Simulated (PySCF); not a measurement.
Geometry relaxation of BH2

The run: geometry relaxation of BH2, multiplicity 2. Method and program: PBE0/def2-TZVP, UKS, dispersion D4 (PySCF 2.14.0).

Figures and captions count atoms from 1; the log counts them from 0 in places.

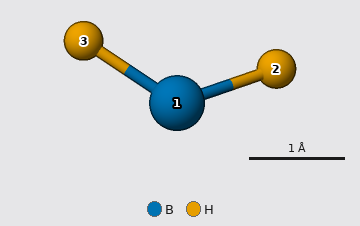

Figure 1. The input geometry (ball-and-stick view, seen at a tilt; atoms are numbered from 1 in the order of the input). Bond lengths as drawn: B–H 1.18 to 1.23 Å.

Key numbers

```json
{"quantity": "outcome", "value": "converged"}
{"quantity": "total energy", "value": "−25.894814 hartree"}
{"quantity": "dispersion energy", "value": "−0.000339 hartree"}
{"quantity": "basis functions", "value": "43"}
{"quantity": "⟨S²⟩", "value": "0.752"}
{"quantity": "dipole moment", "value": "0.50 D"}
{"quantity": "hardware", "value": "1 thread of Arm Neoverse V1, 112 GiB of memory available, shared host"}
{"quantity": "wall time", "value": "13 s"}
{"quantity": "peak memory", "value": "0.44 GiB"}
```

Input (run.py)
```python
from pyscf import gto, dft
from pyscf.geomopt.geometric_solver import kernel as optimise

molecule = gto.Mole()
molecule.atom = [
    ('B', (0.869870, 0.846384, 1.103981)),
    ('H', (2.076631, 0.930541, 0.858641)),
    ('H', (0.406198, 1.345002, 2.072848)),
]
molecule.basis = 'def2-tzvp'
molecule.charge = 0
molecule.max_memory = 1860
molecule.verbose = 3
molecule.spin = 1
molecule.build()

mf = dft.UKS(molecule, xc='pbe0')
mf = mf.density_fit(auxbasis='def2-universal-jkfit')
mf.conv_tol = 1e-09
mf.disp = 'd4'
mf.grids.level = 4
mf.max_cycle = 100
converged, mol_eq = optimise(mf, maxsteps=80)
print('converged:', converged)
print(mol_eq.tostring())

mf.reset(mol_eq)
molecule = mol_eq
mf.kernel()
energy = mf.e_tot
print('E(%s) = %.9f' % ('PBE0', energy))
```

Launched with:
```bash
OMP_NUM_THREADS=1 python run.py
```

What the program printed
```
#|     Arguments passed to driver run_optimizer():      |#
customengine              <pyscf.geomopt.geometric_solver.PySCFEngine object>
maxiter                   80
----------------------------------------------------------
Custom engine selected.
Bonds will be generated from interatomic distances less than 1.20 times sum of covalent radii
9 internal coordinates being used (instead of 9 Cartesians)
Internal coordinate system (atoms numbered from 1):
Distance 1-2
Distance 1-3
Angle 2-1-3
Translation-X 1-3
Translation-Y 1-3
Translation-Z 1-3
Rotation-A 1-3
Rotation-B 1-3
Rotation-C 1-3
<class 'geometric.internal.Distance'> : 2
<class 'geometric.internal.Angle'> : 1
<class 'geometric.internal.TranslationX'> : 1
<class 'geometric.internal.TranslationY'> : 1
<class 'geometric.internal.TranslationZ'> : 1
<class 'geometric.internal.RotationA'> : 1
<class 'geometric.internal.RotationB'> : 1
<class 'geometric.internal.RotationC'> : 1
> ===== Optimization Info: ====
> Job type: Energy minimization
> Maximum number of optimization cycles: 80
> Initial / maximum trust radius (Angstrom): 0.100 / 0.300
> Convergence Criteria:
> Will converge when all 5 criteria are reached:
>  |Delta-E| < 1.00e-06
>  RMS-Grad  < 3.00e-04
>  Max-Grad  < 4.50e-04
>  RMS-Disp  < 1.20e-03
>  Max-Disp  < 1.80e-03
> === End Optimization Info ===

Geometry optimization cycle 1
Cartesian coordinates (Angstrom)
 Atom        New coordinates             dX        dY        dZ
   B   0.869870   0.846384   1.103981    0.000000  0.000000  0.000000
   H   2.076631   0.930541   0.858641    0.000000 -0.000000  0.000000
   H   0.406198   1.345002   2.072848    0.000000  0.000000  0.000000

WARN: Mole.unit (angstrom) is changed to Bohr

WARN: HOMO -0.157507220934576 >= LUMO -0.157507220934578

converged SCF energy = -25.8932225097196  <S^2> = 0.75170365  2S+1 = 2.0017029
--------------- DFUKS_Scanner gradients ---------------
         x                y                z
0 B    -0.0238022003    -0.0035711066     0.0016910270
1 H     0.0168009415     0.0039275541     0.0011238671
2 H     0.0070011809    -0.0003564996    -0.0028148768
----------------------------------------------
cycle 1: E = -25.8932225097  dE = -25.8932  norm(grad) = 0.0306298
Step    0 : Gradient = 1.768e-02/2.413e-02 (rms/max) Energy = -25.8932225097
Hessian Eigenvalues: 5.00000e-02 5.00000e-02 5.00000e-02 ... 1.60000e-01 2.23206e-01 2.58560e-01

Geometry optimization cycle 2
Cartesian coordinates (Angstrom)
 Atom        New coordinates             dX        dY        dZ
   B   0.902132   0.858624   1.113877    0.032262  0.012240  0.009896
   H   2.065240   0.920339   0.845460   -0.011391 -0.010202 -0.013181
   H   0.385330   1.342965   2.076132   -0.020868 -0.002037  0.003284
converged SCF energy = -25.8946176461362  <S^2> = 0.75179436  2S+1 = 2.0017936
--------------- DFUKS_Scanner gradients ---------------
         x                y                z
0 B    -0.0032994397    -0.0026287536    -0.0032802544
1 H     0.0014377415     0.0013983748     0.0018459525
2 H     0.0018617174     0.0012303566     0.0014342927
----------------------------------------------
cycle 2: E = -25.8946176461  dE = -0.00139514  norm(grad) = 0.00655925
Step    1 : Displace = 2.675e-02/3.590e-02 (rms/max) Trust = 1.000e-01 (=) Grad = 3.787e-03/5.344e-03 (rms/max) E (change) = -25.8946176461 (-1.395e-03) Quality = 1.234
Hessian Eigenvalues: 5.00000e-02 5.00000e-02 5.00000e-02 ... 1.10124e-01 2.37372e-01 2.75720e-01

Geometry optimization cycle 3
Cartesian coordinates (Angstrom)
 Atom        New coordinates             dX        dY        dZ
   B   0.914808   0.867918   1.125152    0.012676  0.009294  0.011275
   H   2.066881   0.913565   0.833778    0.001641 -0.006775 -0.011682
   H   0.371011   1.340447   2.076540   -0.014318 -0.002518  0.000407
converged SCF energy = -25.8947983538459  <S^2> = 0.75187849  2S+1 = 2.0018776
--------------- DFUKS_Scanner gradients ---------------
         x                y                z
0 B     0.0008369181    -0.0008327181    -0.0016378287
1 H    -0.0010093330     0.0002879364     0.0007953918
2 H     0.0001725252     0.0005447659     0.0008424387
----------------------------------------------
cycle 3: E = -25.8947983538  dE = -0.000180708  norm(grad) = 0.00261665
Step    2 : Displace = 1.603e-02/1.934e-02 (rms/max) Trust = 1.414e-01 (+) Grad = 1.511e-03/2.019e-03 (rms/max) E (change) = -25.8947983538 (-1.807e-04) Quality = 1.189
Hessian Eigenvalues: 5.00000e-02 5.00000e-02 5.00000e-02 ... 8.56353e-02 2.42942e-01 2.77965e-01

Geometry optimization cycle 4
Cartesian coordinates (Angstrom)
 Atom        New coordinates             dX        dY        dZ
   B   0.917183   0.870988   1.129452    0.002374  0.003070  0.004300
   H   2.069196   0.911428   0.829522    0.002315 -0.002137 -0.004256
   H   0.366318   1.339515   2.076496   -0.004693 -0.000932 -0.000044
converged SCF energy = -25.8948137996756  <S^2> = 0.75190887  2S+1 = 2.001908
--------------- DFUKS_Scanner gradients ---------------
         x                y                z
0 B     0.0001051403    -0.0000888657    -0.0001796976
1 H    -0.0000651229     0.0000162153     0.0000473781
2 H    -0.0000398985     0.0000726333     0.0001323216
----------------------------------------------
cycle 4: E = -25.8948137997  dE = -1.54458e-05  norm(grad) = 0.000286998
Step    3 : Displace = 5.306e-03/5.802e-03 (rms/max) Trust = 2.000e-01 (+) Grad = 1.657e-04/2.264e-04 (rms/max) E (change) = -25.8948137997 (-1.545e-05) Quality = 1.067
Hessian Eigenvalues: 5.00000e-02 5.00000e-02 5.00000e-02 ... 8.21518e-02 2.44855e-01 2.67384e-01

Geometry optimization cycle 5
Cartesian coordinates (Angstrom)
 Atom        New coordinates             dX        dY        dZ
   B   0.917296   0.871219   1.129796    0.000113  0.000231  0.000344
   H   2.069295   0.911305   0.829287    0.000099 -0.000123 -0.000235
   H   0.366101   1.339407   2.076387   -0.000217 -0.000108 -0.000109
converged SCF energy = -25.8948138988365  <S^2> = 0.75191085  2S+1 = 2.0019099
--------------- DFUKS_Scanner gradients ---------------
         x                y                z
0 B     0.0000058707    -0.0000007578    -0.0000029871
1 H    -0.0000039415    -0.0000003998     0.0000005474
2 H    -0.0000018105     0.0000011405     0.0000024424
----------------------------------------------
cycle 5: E = -25.8948138988  dE = -9.91609e-08  norm(grad) = 8.39649e-06
```

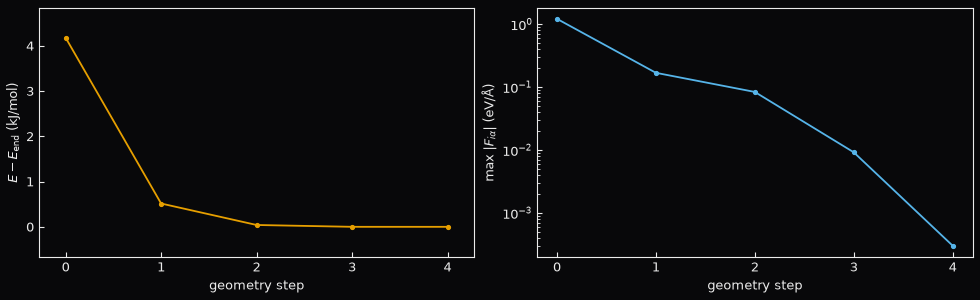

Figure 2. Progress of the relaxation, step by step (steps are counted from 0).

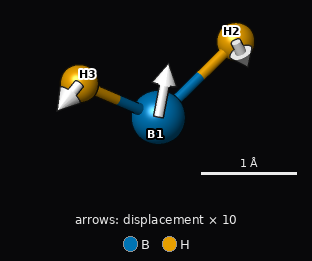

Figure 3. The starting structure with the displacements as white arrows, magnified 10 times (ball-and-stick view, seen at a tilt). The two geometries are laid on each other by the best rigid fit. After 4 geometry steps the energy has fallen by 4.18 kJ/mol. The largest force component goes from 1.2 to 0.0003 eV/Å. The largest move after the best rigid fit is that of B1, 0.059 Å. Largest moves by element: B 0.059 Å, H 0.041 Å. Among the contacts that change: B1–H2 1.234 → 1.191 Å, B1–H3 1.184 → 1.191 Å. Among the angles that change: H2–B1–H3 121.1° → 129.4°. (Atoms are counted from 1 in the order of the input.)

```
Step    4 : Displace = 3.341e-04/4.314e-04 (rms/max) Trust = 2.828e-01 (+) Grad = 4.848e-06/6.630e-06 (rms/max) E (change) = -25.8948138988 (-9.916e-08) Quality = 1.013
Hessian Eigenvalues: 5.00000e-02 5.00000e-02 5.00000e-02 ... 8.21518e-02 2.44855e-01 2.67384e-01
Converged! =D

converged: True
B           0.91729619        0.87121896        1.12979572
H           2.06929485        0.91130474        0.82928731
H           0.36610140        1.33940730        2.07638660

WARN: HOMO -0.14903010876345 >= LUMO -0.149030108763451

converged SCF energy = -25.89481389884  <S^2> = 0.75191086  2S+1 = 2.00191
E(PBE0) = -25.894813899
```

Trajectory as extended XYZ (Å, eV, eV/Å), 5 frames, from step=0 to step=4
```
3
Properties=species:S:1:pos:R:3:forces:R:3 step=0 energy=-704.59048
B     0.8699    0.8464    1.1040    1.2240   0.1836  -0.0870
H     2.0766    0.9305    0.8586   -0.8639  -0.2020  -0.0578
H     0.4062    1.3450    2.0728   -0.3600   0.0183   0.1447
3
Properties=species:S:1:pos:R:3:forces:R:3 step=1 energy=-704.62844
B     0.9021    0.8586    1.1139    0.1697   0.1352   0.1687
H     2.0652    0.9203    0.8455   -0.0739  -0.0719  -0.0949
H     0.3853    1.3430    2.0761   -0.0957  -0.0633  -0.0738
3
Properties=species:S:1:pos:R:3:forces:R:3 step=2 energy=-704.63336
B     0.9148    0.8679    1.1252   -0.0430   0.0428   0.0842
H     2.0669    0.9136    0.8338    0.0519  -0.0148  -0.0409
H     0.3710    1.3404    2.0765   -0.0089  -0.0280  -0.0433
3
Properties=species:S:1:pos:R:3:forces:R:3 step=3 energy=-704.63378
B     0.9172    0.8710    1.1295   -0.0054   0.0046   0.0092
H     2.0692    0.9114    0.8295    0.0033  -0.0008  -0.0024
H     0.3663    1.3395    2.0765    0.0021  -0.0037  -0.0068
3
Properties=species:S:1:pos:R:3:forces:R:3 step=4 energy=-704.63378
B     0.9173    0.8712    1.1298   -0.0003   0.0000   0.0002
H     2.0693    0.9113    0.8293    0.0002   0.0000   0.0000
H     0.3661    1.3394    2.0764    0.0001  -0.0001  -0.0001
```
